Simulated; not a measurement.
# Run report: Si3H6O, single-point calculation

- system: Si3H6O, SMILES [SiH3][SiH]1O[SiH2]1
- method: wB97X/6-31G*, RKS

The geometry comes from this level: PBE0-D4/def2-TZVP.

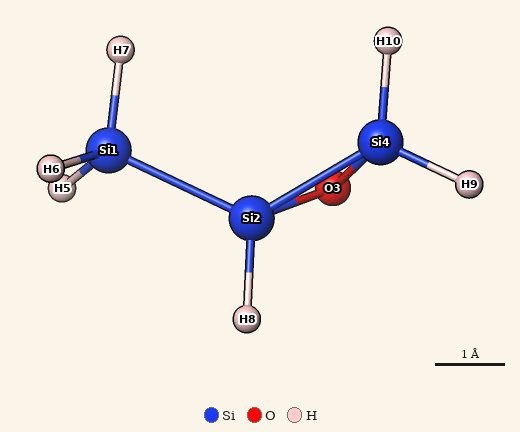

Figure 1. The structure (ball-and-stick view, seen at a tilt; atoms are numbered from 1 in the order of the input).

## Input
```yaml
crystal:
  periodic: [false, false, false]
  atoms:
    - symbol: Si
      position_ang: [-1.396900, 0.925000, -0.990200]
    - symbol: Si
      position_ang: [-0.332800, -0.600700, 0.419100]
    - symbol: O
      position_ang: [1.052400, -1.341100, -0.249000]
    - symbol: Si
      position_ang: [1.779200, -0.481300, 1.013000]
    - symbol: H
      position_ang: [-2.075600, 0.235700, -2.120800]
    - symbol: H
      position_ang: [-2.414300, 1.670400, -0.200800]
    - symbol: H
      position_ang: [-0.392800, 1.879100, -1.527700]
    - symbol: H
      position_ang: [-1.264900, -1.575900, 1.048700]
    - symbol: H
      position_ang: [2.411000, -1.339600, 2.044900]
    - symbol: H
      position_ang: [2.717800, 0.577300, 0.565700]
basis:
  gaussian:
    orbitals: 6-31G_st_-spherical.json
hamiltonian:
  xc: {name: wB97X}
output: {orbitals: {seedname: orbitals}}
accuracy: high
```

Hardware: 1 thread of Arm Neoverse V2, 112 GiB of memory available, shared host.

Launched with:
```bash
dft run job.yaml --threads 1 --pin off --max-ram 2610MiB --events-out events.jsonl --progress --plain --runs-dir runs
```

## The program's output
```
Functional definition: wB97X
  name "wB97X"
  parameter omega = 0.3/bohr
  parameter cx = 0.157706
  parameter cx1 = 0.726479
  parameter cx2 = 1.04760
  parameter cx3 = -5.70635
  parameter cx4 = 13.2794
  parameter css1 = -4.33879
  parameter css2 = 18.2308
  parameter css3 = -31.7430
  parameter css4 = 17.2901
  parameter cos1 = 2.37031
  parameter cos2 = -11.3995
  parameter cos3 = 6.58405
  parameter cos4 = -3.78132
  exchange = spin_sum(e_x_unif_sr(omega)*poly(b97_u_x, 1 - cx, cx1, cx2, cx3, cx4)) + cx*exact_x_sr(omega)
      + exact_x_lr(omega)
  correlation = spin_sum(e_c_pw_same_spin*poly(b97_u_same, 1, css1, css2, css3, css4))
      + integral(e_c_pw_opposite_spin*poly(b97_u_opposite, 1, cos1, cos2, cos3, cos4))
1810 factors; integrals over basis functions are off by at most 3.8e-9 eV
437 factors; integrals over basis functions are off by at most 2.6e-9 eV
mean field evaluation 1: about -25770.2070 eV, gradient 4.9e1 eV
mean field evaluation 2: about -25765.8594 eV, gradient 7.0e1 eV
mean field evaluation 4: about -25774.9286 eV, gradient 3.8e-1 eV
mean field evaluation 8: about -25775.0954 eV, gradient 4.1e-2 eV
mean field evaluation 16: about -25775.0954 eV, gradient 7.6e-5 eV
mean field -25775.09539003 eV, -947.2172845963 hartree, gradient 5.1e-8 eV, S^2 0.000000; 0 other end points of the search recorded, 0 dependent functions left out
reference -25775.09538615 eV, -947.2172844539 hartree; 28, 28 occupied and 52, 52 virtual orbitals, 1810 factors
Total energy: -25775.09538615 eV, -947.2172844539 hartree
```

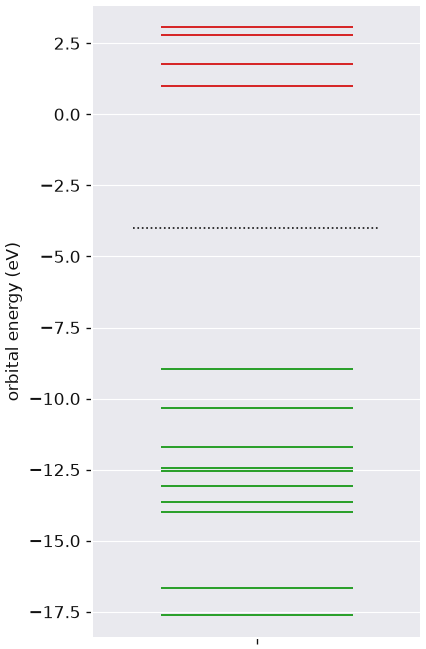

Figure 2. Orbital energies near the frontier; the dotted line parts filled from empty levels, and levels within 0.02 eV of each other stand side by side. Highest filled −8.97 eV, lowest empty 0.98 eV, 9.95 eV apart.

## Results in brief

```json
{"quantity": "outcome", "value": "converged"}
{"quantity": "total energy", "value": "−947.217284 hartree"}
{"quantity": "basis functions", "value": "80"}
{"quantity": "SCF solution under orbital rotations", "value": "stable"}
{"quantity": "HOMO", "value": "−8.97 eV"}
{"quantity": "LUMO", "value": "0.98 eV"}
{"quantity": "wall time", "value": "38 s"}
{"quantity": "peak memory", "value": "0.54 GiB"}
```
